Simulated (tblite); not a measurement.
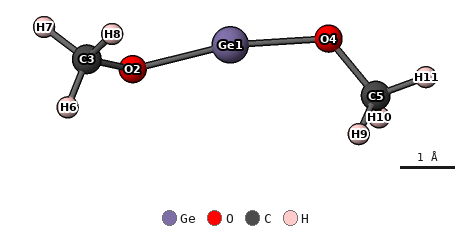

The starting structure (ball-and-stick view, seen at a tilt; atoms are numbered from 1 in the order of the input). Sticks mark near contacts. Bond lengths as drawn: C–H 1.01 to 1.05 Å, C–O 1.37 to 1.39 Å and Ge–O 1.85 to 1.88 Å.

# Geometry relaxation of C2H6GeO2 (part 1 of 2)

- system: C2H6GeO2, multiplicity 3, SMILES C[O][Ge][O]C
- method: GFN2-xTB geometry optimisation, gas phase (tblite 0.8.0)

## The program's output
```
step      E/eV     max force
  0    -469.93050    3.413
  1    -470.33821    1.453
  2    -470.46305    1.111
  3    -470.53759    0.733
  4    -470.58559    0.614
  5    -470.63047    0.525
  6    -470.66361    0.532
  7    -470.69392    0.607
  8    -470.72962    0.607
  9    -470.75853    0.394
 10    -470.77206    0.220
 11    -470.77948    0.287
 12    -470.78976    0.353
 13    -470.80541    0.374
 14    -470.82411    0.413
 15    -470.84367    0.431
 16    -470.86407    0.377
 17    -470.88897    0.477
 18    -470.92283    0.418
 19    -470.94343    0.273
 20    -470.95169    0.212
 21    -470.95799    0.263
 22    -470.96309    0.273
 23    -470.96877    0.241
 24    -470.98140    0.267
 25    -470.98789    0.247
 26    -470.99467    0.192
 27    -470.99849    0.173
 28    -471.00261    0.240
 29    -471.00851    0.320
 30    -471.01557    0.247
 31    -471.02009    0.163
 32    -471.02230    0.116
 33    -471.02379    0.136
 34    -471.02497    0.096
 35    -471.02583    0.068
 36    -471.02623    0.070
 37    -471.02660    0.065
 38    -471.02710    0.062
 39    -471.02759    0.048
 40    -471.02788    0.038
 41    -471.02802    0.033
 42    -471.02813    0.027
 43    -471.02828    0.029
 44    -471.02844    0.035
 45    -471.02856    0.030
 46    -471.02867    0.039
 47    -471.02884    0.049
 48    -471.02922    0.065
 49    -471.03004    0.102
 50    -471.03151    0.155
 51    -471.03357    0.194
 52    -471.03632    0.157
 53    -471.03827    0.063
 54    -471.03896    0.084
 55    -471.03949    0.056
 56    -471.03974    0.041
 57    -471.03989    0.025
 58    -471.03998    0.024
 59    -471.04004    0.019
 60    -471.04007    0.019
 61    -471.04010    0.018
 62    -471.04015    0.020
 63    -471.04023    0.029
 64    -471.04035    0.037
 65    -471.04055    0.048
 66    -471.04089    0.058
 67    -471.04156    0.069
 68    -471.04245    0.110
 69    -471.04342    0.126
 70    -471.04386    0.160
 71    -471.04511    0.078
 72    -471.04580    0.067
 73    -471.04660    0.059
 74    -471.04712    0.049
 75    -471.04754    0.041
 76    -471.04765    0.024
 77    -471.04770    0.016
 78    -471.04772    0.016
 79    -471.04776    0.020
 80    -471.04783    0.024
 81    -471.04796    0.027
 82    -471.04820    0.032
 83    -471.04858    0.051
 84    -471.04902    0.086
 85    -471.04937    0.068
 86    -471.04921    0.163
 87    -471.04991    0.080
 88    -471.05019    0.047
 89    -471.05087    0.039
 90    -471.05149    0.055
 91    -471.05022    0.245
 92    -471.05296    0.086
 93    -471.05382    0.066
 94    -471.05140    0.327
 95    -471.05519    0.056
 96    -471.05604    0.053
 97    -471.05501    0.308
 98    -471.05754    0.041
 99    -471.05826    0.036
100    -471.05743    0.276
101    -471.05950    0.033
102    -471.05997    0.044
103    -471.06058    0.123
104    -471.06106    0.046
105    -471.06134    0.026
106    -471.06166    0.022
107    -471.06173    0.022
108    -471.06179    0.018
109    -471.06184    0.016
110    -471.06187    0.016
111    -471.06188    0.016
112    -471.06189    0.016
113    -471.06191    0.016
114    -471.06195    0.016
115    -471.06199    0.018
116    -471.06204    0.021
117    -471.06208    0.023
118    -471.06212    0.019
119    -471.06216    0.020
120    -471.06218    0.016
121    -471.06221    0.010
122    -471.06223    0.007
```

## Trajectory as extended XYZ (Å, eV, eV/Å), 26 frames, from step=0 to step=122
```
11
Properties=species:S:1:pos:R:3:forces:R:3 step=0 energy=-469.93050
Ge    0.9468    0.6988    0.3421    0.5580   0.7890   0.1030
O     0.4118    2.4802    0.0429    0.2100   0.3810  -0.4850
C    -0.7365    3.0375    0.5473    1.8070   0.4240   0.1290
O     1.4501   -1.0769    0.2989    0.1000  -1.6860   0.4700
C     1.3918   -1.9126   -0.8059   -1.1330   0.5370   1.8450
H    -1.3495    3.3190   -0.2194   -1.7680   0.7360  -2.2180
H    -0.4809    3.8823    1.1214    0.3980   1.2920   0.9160
H    -1.2252    2.3700    1.1539   -1.4260  -1.6950   1.6350
H     0.4817   -1.7728   -1.3098   -1.4600   0.1220  -0.9180
H     2.1663   -1.7293   -1.4281    2.6080   0.5060  -2.1420
H     1.4126   -2.9101   -0.4708    0.1070  -1.4060   0.6660
11
Properties=species:S:1:pos:R:3:forces:R:3 step=5 energy=-470.63047
Ge    1.0517    0.7785    0.3690    0.4800   0.0290   0.2100
O     0.3999    2.5480   -0.0053   -0.2520  -0.0180  -0.0150
C    -0.7510    3.0773    0.5558    0.1250   0.0610  -0.0270
O     1.4434   -1.2446    0.3718   -0.1480   0.1080  -0.2780
C     1.3894   -1.9324   -0.8118   -0.0980  -0.1070   0.1990
H    -1.4128    3.3489   -0.2791   -0.0770   0.1170   0.3140
H    -0.4678    3.9485    1.1666   -0.2820  -0.1090  -0.1320
H    -1.2715    2.3380    1.1995    0.0900   0.3100  -0.1860
H     0.4293   -1.7782   -1.3463    0.3260  -0.1260   0.1080
H     2.2377   -1.7250   -1.4906   -0.2160  -0.0980   0.2370
H     1.4209   -2.9728   -0.4571    0.0520  -0.1660  -0.4300
11
Properties=species:S:1:pos:R:3:forces:R:3 step=10 energy=-470.77206
Ge    1.2508    0.8299    0.4452    0.1710  -0.0280   0.0670
O     0.3503    2.5561   -0.0483   -0.0670  -0.1430   0.0060
C    -0.7567    3.1106    0.5480   -0.1080  -0.0530   0.0600
O     1.3960   -1.2748    0.3715   -0.1080   0.1280  -0.0320
C     1.3817   -1.9814   -0.7953   -0.0340   0.0880  -0.1320
H    -1.4726    3.4025   -0.2309    0.0300   0.0250  -0.0750
H    -0.5211    3.9814    1.1676    0.1950   0.0490  -0.0610
H    -1.2823    2.3900    1.1847   -0.0830  -0.1170   0.0760
H     0.4554   -1.8194   -1.3540   -0.1750  -0.0870  -0.1010
H     2.2272   -1.7509   -1.4542    0.1630   0.0080   0.0400
H     1.4405   -3.0578   -0.5618    0.0150   0.1290   0.1520
11
Properties=species:S:1:pos:R:3:forces:R:3 step=15 energy=-470.84367
Ge    1.3922    0.8258    0.5052    0.0270   0.1800  -0.0280
O     0.2857    2.4560   -0.0498   -0.0480  -0.1420  -0.0840
C    -0.7737    3.0814    0.5663    0.1940  -0.0760  -0.0640
O     1.3085   -1.1796    0.3129   -0.1870  -0.0630  -0.0190
C     1.3563   -1.9464   -0.8267    0.0000  -0.0470   0.1540
H    -1.4631    3.4190   -0.2294    0.0610  -0.1480   0.1050
H    -0.4534    3.9781    1.1233   -0.0500  -0.2780   0.0320
H    -1.3230    2.3745    1.2078   -0.0490   0.2760   0.0090
H     0.4199   -1.8717   -1.4051    0.3950   0.1150  -0.1280
H     2.2678   -1.7500   -1.4148   -0.3200   0.1140  -0.1540
H     1.4518   -3.0009   -0.5172   -0.0230   0.0680   0.1790
11
Properties=species:S:1:pos:R:3:forces:R:3 step=20 energy=-470.95169
Ge    1.5349    0.8570    0.5523   -0.0660   0.1330  -0.1060
O     0.1981    2.2143   -0.0660   -0.0050  -0.0320  -0.0040
C    -0.7437    2.9783    0.5713   -0.0690  -0.0020  -0.0540
O     1.1072   -0.9929    0.2117   -0.1430   0.0160   0.0220
C     1.3221   -1.8815   -0.8215    0.0050   0.0750   0.0330
H    -1.4013    3.3729   -0.2162   -0.0310  -0.0160  -0.1500
H    -0.3238    3.8612    1.0686    0.1470  -0.0810   0.0860
H    -1.3923    2.4243    1.2595    0.1310  -0.1030   0.0720
H     0.4859   -1.8990   -1.5313   -0.0430   0.0260   0.1090
H     2.2288   -1.6895   -1.4093    0.0890   0.1490   0.1220
H     1.4533   -2.8590   -0.3464   -0.0150  -0.1640  -0.1290
11
Properties=species:S:1:pos:R:3:forces:R:3 step=25 energy=-470.98789
Ge    1.5296    0.8997    0.5200   -0.0200  -0.0980  -0.0320
O     0.1721    2.1511   -0.0858    0.0240  -0.0320  -0.1500
C    -0.7424    2.9478    0.5649    0.1560  -0.1530  -0.0150
O     1.0199   -0.9483    0.2028    0.0500  -0.1430  -0.0600
C     1.3113   -1.8512   -0.8067   -0.1220   0.0830   0.1980
H    -1.3791    3.3457   -0.2406   -0.0450   0.0540   0.1700
H    -0.2541    3.7918    1.0676   -0.0590   0.0460  -0.0400
H    -1.3641    2.4009    1.2838   -0.0030   0.0000  -0.0730
H     0.4891   -1.8887   -1.5312    0.0530   0.0280  -0.0320
H     2.2355   -1.6199   -1.3524   -0.0280   0.1140   0.0560
H     1.4513   -2.8426   -0.3499   -0.0050   0.1010  -0.0230
11
Properties=species:S:1:pos:R:3:forces:R:3 step=30 energy=-471.01557
Ge    1.5187    0.8887    0.4814    0.0190  -0.0640   0.0410
O     0.1579    2.0878   -0.1570   -0.0440   0.1230   0.0070
C    -0.7048    2.8925    0.5483   -0.1440   0.1470  -0.0050
O     0.9426   -0.9322    0.2186   -0.0780   0.1070   0.2080
C     1.2883   -1.8091   -0.7781    0.0990  -0.0620  -0.1240
H    -1.3767    3.3417   -0.1980   -0.0050  -0.0160  -0.0350
H    -0.2035    3.7350    1.0472    0.0890  -0.1130  -0.0440
H    -1.3285    2.3627    1.2766    0.0990  -0.1220  -0.0080
H     0.5070   -1.8639   -1.5430   -0.0370   0.0570  -0.0630
H     2.2222   -1.5135   -1.2788   -0.0420  -0.0440  -0.0150
H     1.4459   -2.8035   -0.3447    0.0450  -0.0140   0.0370
11
Properties=species:S:1:pos:R:3:forces:R:3 step=35 energy=-471.02583
Ge    1.4948    0.8736    0.4711   -0.0170   0.0360   0.0550
O     0.1617    2.1207   -0.1889    0.0310  -0.0270  -0.0500
C    -0.7076    2.8978    0.5408    0.0280  -0.0340  -0.0300
O     0.9403   -0.9553    0.2607    0.0070  -0.0130  -0.0370
C     1.2860   -1.8056   -0.7708   -0.0080   0.0160   0.0030
H    -1.3936    3.3470   -0.1912   -0.0230   0.0000   0.0290
H    -0.1910    3.7221    1.0468   -0.0030   0.0230   0.0140
H    -1.2949    2.3256    1.2661   -0.0020  -0.0150  -0.0040
H     0.5042   -1.8376   -1.5386   -0.0130   0.0210   0.0290
H     2.2162   -1.4934   -1.2633    0.0090  -0.0220  -0.0120
H     1.4530   -2.8087   -0.3602   -0.0080   0.0150   0.0030
11
Properties=species:S:1:pos:R:3:forces:R:3 step=40 energy=-471.02788
Ge    1.4833    0.8782    0.4887    0.0190   0.0020   0.0100
O     0.1668    2.1201   -0.2084   -0.0070   0.0190   0.0210
C    -0.7008    2.8891    0.5331   -0.0070   0.0040   0.0080
O     0.9366   -0.9506    0.2620    0.0130   0.0180   0.0160
C     1.2838   -1.7985   -0.7693    0.0020   0.0030   0.0040
H    -1.4011    3.3444   -0.1813    0.0070  -0.0160  -0.0140
H    -0.1849    3.7132    1.0438   -0.0110  -0.0230  -0.0150
H    -1.2809    2.3089    1.2591    0.0210  -0.0120  -0.0110
H     0.4986   -1.8233   -1.5330    0.0010  -0.0120  -0.0070
H     2.2160   -1.4940   -1.2628   -0.0010   0.0240  -0.0150
H     1.4519   -2.8013   -0.3592   -0.0370  -0.0080   0.0020
11
Properties=species:S:1:pos:R:3:forces:R:3 step=45 energy=-471.02856
Ge    1.4886    0.8816    0.4988    0.0170   0.0030  -0.0120
O     0.1696    2.1182   -0.2093    0.0270  -0.0090  -0.0010
C    -0.7002    2.8840    0.5310    0.0040  -0.0090  -0.0030
O     0.9380   -0.9411    0.2613   -0.0070  -0.0040   0.0010
C     1.2824   -1.7932   -0.7683   -0.0070   0.0010  -0.0080
H    -1.4014    3.3375   -0.1836    0.0000  -0.0170  -0.0060
H    -0.1843    3.7073    1.0404   -0.0120   0.0160   0.0080
H    -1.2750    2.2997    1.2570   -0.0100  -0.0060   0.0030
H     0.4979   -1.8220   -1.5331   -0.0140   0.0270   0.0040
H     2.2133   -1.4890   -1.2661   -0.0110  -0.0120   0.0150
H     1.4402   -2.7968   -0.3556    0.0130   0.0110  -0.0010
11
Properties=species:S:1:pos:R:3:forces:R:3 step=50 energy=-471.03151
Ge    1.5348    0.8969    0.5198    0.0120  -0.0080  -0.0290
O     0.2286    2.1244   -0.2113   -0.0920   0.0930   0.0820
C    -0.6889    2.8521    0.5172    0.0210   0.0240   0.0540
O     0.9494   -0.9168    0.2764   -0.0630   0.0440   0.0910
C     1.2588   -1.7672   -0.7623   -0.0090   0.0170   0.0330
H    -1.4065    3.2749   -0.2037    0.0770  -0.0700   0.0260
H    -0.2182    3.7032    1.0360   -0.0590  -0.1190  -0.0710
H    -1.2466    2.2401    1.2394    0.0560   0.0580  -0.0820
H     0.4692   -1.7687   -1.5196   -0.0590   0.0200  -0.0330
H     2.1892   -1.4772   -1.2597    0.1070  -0.0040  -0.0790
H     1.3993   -2.7754   -0.3595    0.0090  -0.0540   0.0090
11
Properties=species:S:1:pos:R:3:forces:R:3 step=55 energy=-471.03949
Ge    1.6509    0.9372    0.5604    0.0080  -0.0300  -0.0040
O     0.3737    2.1706   -0.1902    0.0120  -0.0200  -0.0450
C    -0.6593    2.7723    0.4904    0.0000   0.0020  -0.0070
O     0.9816   -0.8540    0.3313   -0.0080  -0.0070  -0.0130
C     1.1990   -1.6924   -0.7420    0.0300   0.0010  -0.0100
H    -1.3926    3.0820   -0.2666    0.0010   0.0210  -0.0260
H    -0.3268    3.6736    1.0180   -0.0120   0.0220   0.0200
H    -1.1651    2.0943    1.1836   -0.0200  -0.0210   0.0470
H     0.3872   -1.6193   -1.4767    0.0180   0.0200   0.0460
H     2.1364   -1.4563   -1.2649   -0.0160  -0.0170   0.0030
H     1.2841   -2.7219   -0.3708   -0.0130   0.0300  -0.0130
11
Properties=species:S:1:pos:R:3:forces:R:3 step=60 energy=-471.04007
Ge    1.6620    0.9361    0.5627    0.0010   0.0050  -0.0020
O     0.3857    2.1730   -0.1923   -0.0120  -0.0090   0.0070
C    -0.6562    2.7626    0.4871    0.0010   0.0010  -0.0040
O     0.9837   -0.8470    0.3366    0.0180  -0.0040   0.0040
C     1.1952   -1.6833   -0.7398   -0.0050   0.0010   0.0040
H    -1.3887    3.0649   -0.2749    0.0000   0.0030   0.0040
H    -0.3390    3.6693    1.0172    0.0030  -0.0080  -0.0030
H    -1.1565    2.0790    1.1816   -0.0010   0.0030  -0.0080
H     0.3803   -1.5998   -1.4676   -0.0010   0.0110  -0.0050
H     2.1317   -1.4548   -1.2657    0.0000  -0.0010   0.0030
H     1.2710   -2.7136   -0.3723   -0.0040  -0.0030   0.0000
```

Run time: the GFN2-xTB geometry optimisation behind this (11 atoms in its input) took 1.8 s (wall time) on one thread of Arm Neoverse V1. The host was shared, so the time is rough.
